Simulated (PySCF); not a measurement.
## Atomic calculation, with input and output: P

P, configuration 1s2 2s2 2p6 3s2 3p2 4s1, multiplicity 2. Computed at this level: unrestricted revPBE, aug-cc-pV(T+d)Z, non-relativistic, point nucleus (PySCF).

### The input
```python
from pyscf import gto, scf, dft, mp, cc
import basis_set_exchange as bse
mol = gto.M(atom="P 0 0 0", charge=0, spin=1, symmetry="D2h",
            basis=gto.basis.parse(bse.get_basis("aug-cc-pV(T+d)Z", elements=["P"], fmt="nwchem")))
mf = dft.UKS(mol, xc="PBE_R,PBE")
mf.irrep_nelec = {'Ag': (3, 4), 'B1u': (2, 1), 'B2u': (2, 1), 'B3u': (1, 1)}
mf.kernel()
```

The script is an equivalent of what the driver set up; the driver started from orbitals of its own, so the log can be shorter than this script's would be, and it computed the properties (radii, ⟨L²⟩, response) afterwards. It held the occupations shell by shell, which the script's counts by irreducible representation don't always enforce.

Hardware: 1 CPU thread, shared host.

### Log (extracts)
```
damping factor = 0
level_shift factor = 0
DIIS = <class 'pyscf.scf.diis.CDIIS'>
diis_start_cycle = 1
diis_space = 10
diis_damp = 0
SCF conv_tol = 1e-09
SCF conv_tol_grad = None
number electrons alpha = 8  beta = 7
XC functionals = PBE_R,PBE
    Y. Zhang and W. Yang.,  Phys. Rev. Lett. 80, 890 (1998)
    J. P. Perdew, K. Burke, and M. Ernzerhof.,  Phys. Rev. Lett. 77, 3865 (1996)
    J. P. Perdew, K. Burke, and M. Ernzerhof.,  Phys. Rev. Lett. 78, 1396 (1997)
cycle= 1 E= -340.939742530974  delta_E= -0.00598  |g|= 0.0284  |ddm|= 0.305
cycle= 2 E= -340.940024802  delta_E= -0.000282  |g|= 0.00921  |ddm|= 0.0914
cycle= 3 E= -340.940071609395  delta_E= -4.68e-05  |g|= 0.00153  |ddm|= 0.0389
cycle= 4 E= -340.940092640274  delta_E= -2.1e-05  |g|= 0.000651  |ddm|= 0.0445
cycle= 5 E= -340.940097108297  delta_E= -4.47e-06  |g|= 0.000257  |ddm|= 0.0209
cycle= 6 E= -340.940098005405  delta_E= -8.97e-07  |g|= 9.41e-06  |ddm|= 0.0153
cycle= 7 E= -340.940098005535  delta_E= -1.31e-10  |g|= 7.81e-07  |ddm|= 0.000178
converged SCF energy = -340.940098005535  <S^2> = 1.7537629  2S+1 = 2.8310866
```

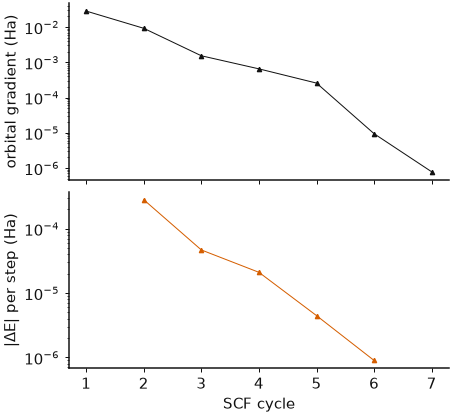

Figure 1. Convergence: orbital gradient and change of the energy from step to step (the smallest changes aren't drawn) against the SCF cycle. The residual falls at every step. It goes from 0.028 to 7.8×10⁻⁷ in 7 steps.

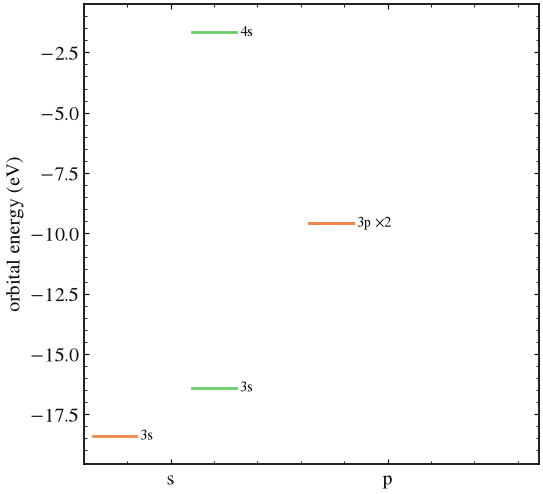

Figure 2. Orbital energies of the mean field, from the top down to −18.4 eV, by angular momentum, α spin at the left of each column and β at the right; ×n counts the orbitals under one label. Empty levels that the record names by l alone aren't drawn. The highest filled orbital is 4s β at −1.68 eV, the lowest empty one p α at −9.19 eV.

### Results in brief

| quantity | value |
| --- | --- |
| outcome | converged |
| total energy | −340.940098 hartree |
| kinetic energy | 339.912839 hartree |
| ⟨S²⟩ | 1.754 |
| ⟨L²⟩ | 2.11 |
| SCF iterations | 7 |
| CPU time | 1.9 s (integrals apart) |

### Notes

The driver held the occupations shell by shell, and empty p levels lie below the filled 4s. This is not the ground configuration of the species. ⟨S²⟩ is 1.75 where a pure state of this multiplicity has 0.75, so the determinant is spin-contaminated.
